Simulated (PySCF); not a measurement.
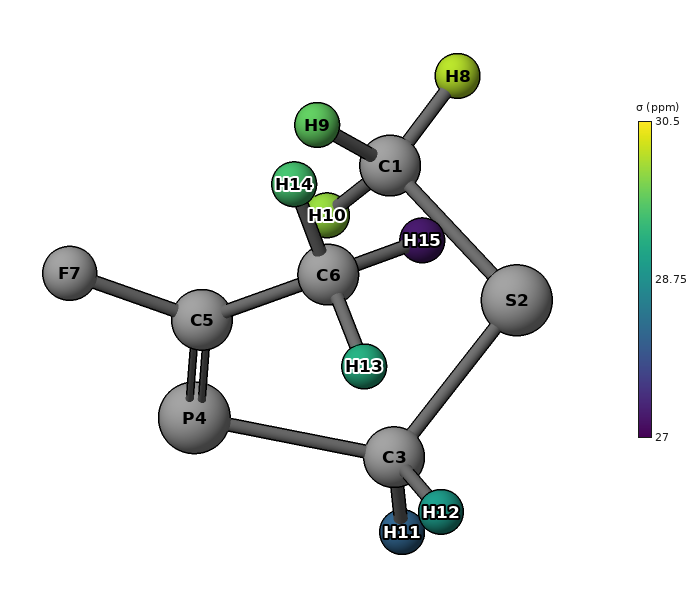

Atoms are coloured by their isotropic NMR shieldings (H only, the others grey). Geometry: an image of a reaction path computed with GFN2-xTB, not a minimum. Properties computed with GIAO PBE0/pcSseg-1 NMR shielding, non-relativistic, gas phase (PySCF 2.14.0).

List the isotropic NMR shieldings of the H atoms.

```csv
atom,σ (ppm)
H8,30.11
H9,29.65
H10,29.94
H11,28.13
H12,28.91
H13,29.18
H14,29.47
H15,27.26
```

The PBE0/pcSseg-1 NMR shielding run behind this (15 atoms in its input) took 30 s of wall time on one thread (processor not recorded).
